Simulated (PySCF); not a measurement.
## C₇H₁₀O₂: NMR shielding calculation

C₇H₁₀O₂, computed with GIAO PBE0/pcSseg-1 NMR shielding, non-relativistic, IEF-PCM water (PySCF 2.14.0).

The geometry comes from this level: GFN1-xTB. Figures and captions count atoms from 1; the log counts them from 0 in places.

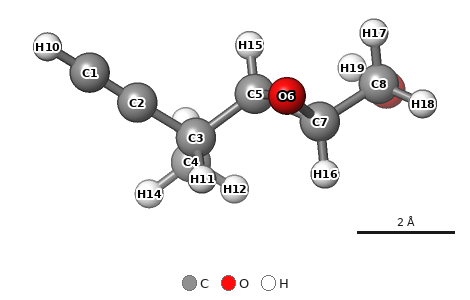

*The structure as given in the input (ball-and-stick view, seen at a tilt; atoms are numbered from 1 in the order of the input).*

**The input**
```
{"job": {"xc": "PBE0", "basis": "pcSseg-1", "solvent": "water", "scf": {"guess": "huckel"}, "kind": "nmr", "pop": false}, "charge": 0, "multiplicity": 1}
C     -3.209340     0.640165    -1.323630
C     -2.318826     0.538438    -0.526978
C     -1.219629     0.384153     0.423488
C     -1.386717    -0.907808     1.236533
C      0.111619     0.365869    -0.321716
O      0.761273     1.598010    -0.480282
C      1.362281     0.670712     0.382795
C      2.678799     0.070970    -0.093081
O      2.822779    -1.252611     0.375109
H     -3.999458     0.748235    -2.017809
H     -1.217042     1.244394     1.105327
H     -0.572794    -1.002269     1.955563
H     -1.375095    -1.776067     0.577085
H     -2.332942    -0.891879     1.775728
H      0.146043    -0.280908    -1.200631
H      1.316564     0.932193     1.441072
H      2.724316     0.117909    -1.191884
H      3.516202     0.644556     0.318669
H      2.182164    -1.834809    -0.052427
```

The first line tells a small driver script what to run in PySCF; the rest is the geometry in Å.

Machine: 1 CPU thread, shared host.

Launch command:
```bash
OMP_NUM_THREADS=1 python <driver script> task.json out
```

**Output**
```
final grid: 154592 points
cycle   1  E = -416.0604996128  dE =  2.263e+00  |g| = 5.296e+00  |ddm| = 8.105e+00
cycle   2  E = -404.3620239426  dE =  1.170e+01  |g| = 7.579e+00  |ddm| = 5.059e+01
cycle   3  E = -422.0570926609  dE = -1.770e+01  |g| = 1.418e+00  |ddm| = 5.020e+01
cycle   4  E = -421.9191367672  dE =  1.380e-01  |g| = 1.680e+00  |ddm| = 2.800e+00
cycle   5  E = -422.5573961344  dE = -6.383e-01  |g| = 2.385e-01  |ddm| = 1.411e+00
cycle   6  E = -422.5667429030  dE = -9.347e-03  |g| = 1.300e-01  |ddm| = 2.684e-01
cycle   7  E = -422.5706659747  dE = -3.923e-03  |g| = 2.035e-02  |ddm| = 1.012e-01
cycle   8  E = -422.5707352205  dE = -6.925e-05  |g| = 6.932e-03  |ddm| = 1.850e-02
cycle   9  E = -422.5707438563  dE = -8.636e-06  |g| = 1.491e-03  |ddm| = 5.714e-03
cycle  10  E = -422.5707442501  dE = -3.939e-07  |g| = 6.532e-04  |ddm| = 1.636e-03
cycle  11  E = -422.5707443414  dE = -9.127e-08  |g| = 8.502e-05  |ddm| = 5.527e-04
cycle  12  E = -422.5707443430  dE = -1.653e-09  |g| = 2.327e-05  |ddm| = 1.019e-04
cycle  13  E = -422.5707443432  dE = -1.352e-10  |g| = 7.471e-06  |ddm| = 2.886e-05
converged SCF energy = -422.5707443432

GIAO shielding tensors (ppm)
atom      isotropic    diamagn.    paramagn.     s11        s22        s33       span
  0 C      109.548     256.771    -147.224     38.842     40.267    249.535    210.693
  1 C       93.110     262.312    -169.202    -12.109     -5.865    297.305    309.414
  2 C      153.413     243.613     -90.200    141.094    150.977    168.167     27.073
  3 C      165.953     246.560     -80.608    146.144    164.956    186.757     40.613
  4 C      126.609     249.521    -122.912     81.057    120.344    178.427     97.369
  5 O      289.809     400.017    -110.208    141.667    321.295    406.465    264.797
  6 C      130.565     254.118    -123.553     83.478    133.309    174.909     91.431
  7 C      114.938     244.118    -129.181     84.785    111.449    148.579     63.794
  8 O      313.465     389.983     -76.517    278.344    301.668    360.384     82.040
  9 H       29.392      33.628      -4.236     24.057     24.153     39.967     15.911
 10 H       29.501      29.167       0.334     25.961     28.371     34.172      8.211
 11 H       30.325      30.157       0.168     25.061     29.622     36.292     11.231
 12 H       30.234      29.640       0.594     27.363     28.203     35.136      7.773
 13 H       30.158      27.870       2.288     25.585     27.753     37.135     11.550
 14 H       28.814      32.229      -3.415     23.722     28.304     34.416     10.693
 15 H       28.647      31.911      -3.264     23.490     28.059     34.391     10.901
 16 H       28.196      29.246      -1.050     23.375     28.901     32.312      8.937
 17 H       27.107      27.006       0.101     22.530     27.330     31.461      8.931
 18 H       30.326      32.553      -2.227     21.391     28.274     41.314     19.924
```

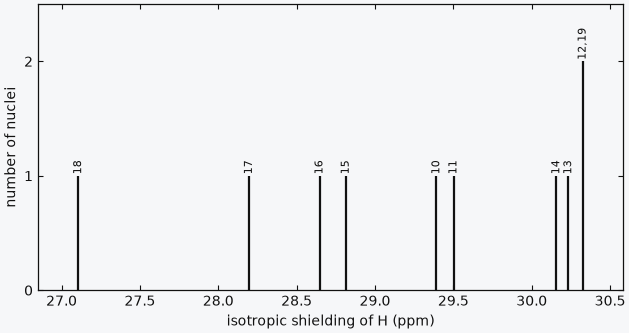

*Isotropic shieldings of the hydrogen nuclei in this fixed geometry, labelled by atom number; shielding grows to the right, so chemical shift grows to the left.*

The least shielded is H18 (27.1 ppm), the most shielded H19 (30.3 ppm).

**Key numbers**

```json
{"quantity": "outcome", "value": "converged"}
{"quantity": "total energy", "value": "−422.570744 hartree"}
{"quantity": "HOMO", "value": "−7.65 eV"}
{"quantity": "LUMO", "value": "1.07 eV"}
{"quantity": "dipole moment", "value": "2.03 D"}
{"quantity": "isotropic shielding, C", "value": "93.1 to 166.0 ppm"}
{"quantity": "isotropic shielding, O", "value": "289.8 to 313.5 ppm"}
{"quantity": "isotropic shielding, H", "value": "27.1 to 30.3 ppm"}
{"quantity": "wall time", "value": "30 s"}
{"quantity": "peak memory", "value": "1.2 GiB"}
```

Hardware: one thread of AMD EPYC 7B13. The machine was shared with other jobs.
